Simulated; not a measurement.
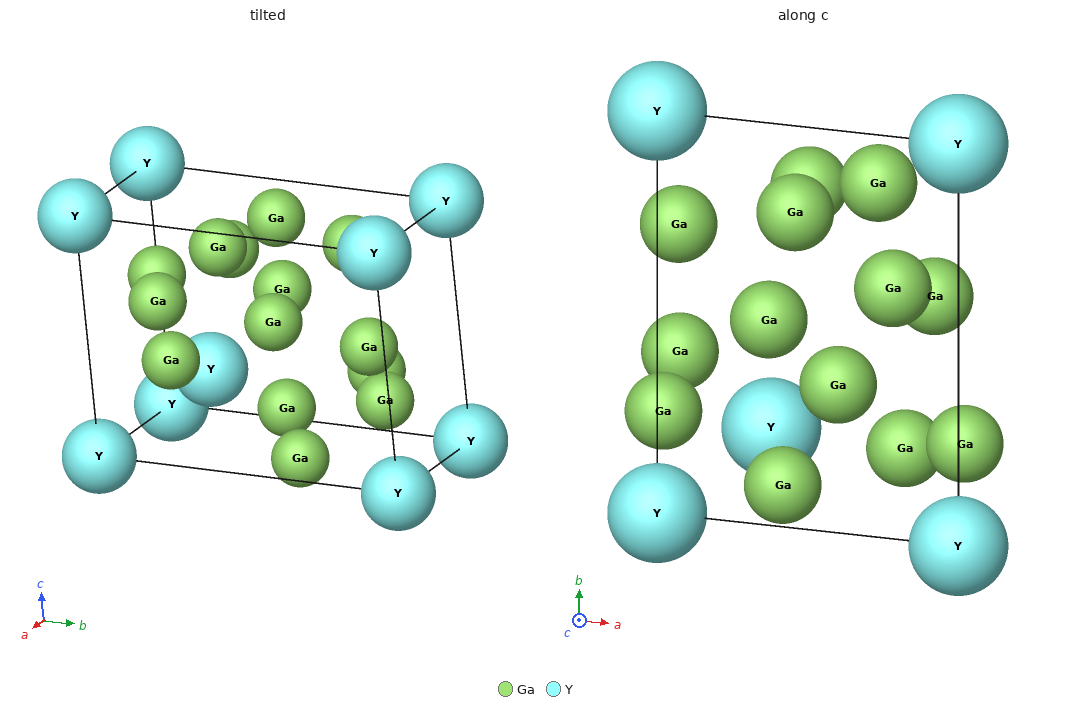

Spheres-only representation of a periodic structure, projected slightly off an axis and along the c axis. The simulation cell is outlined; an atom on or near a face, edge or corner is repeated at each equivalent position.

- Chemical formula YGa$_{6}$.
- There is no symmetry operation other than the lattice translations (P1).
- The atoms show no order inside the cell.
- Content of the cell: 2 Y, 12 Ga (Z = 2).

The picture shows a made-up disordered cell; the geometry isn't optimised. A calculation with the program used it as input.

At this level of theory the cell isn't at rest (force components up to 0.7 eV/Å), so its distances can differ from those at equilibrium, the more so the softer the solid.

Cost: the run behind this (14 atoms in its input) took 2.7 min (wall time) on 2 threads (processor not recorded). The program was a development build.
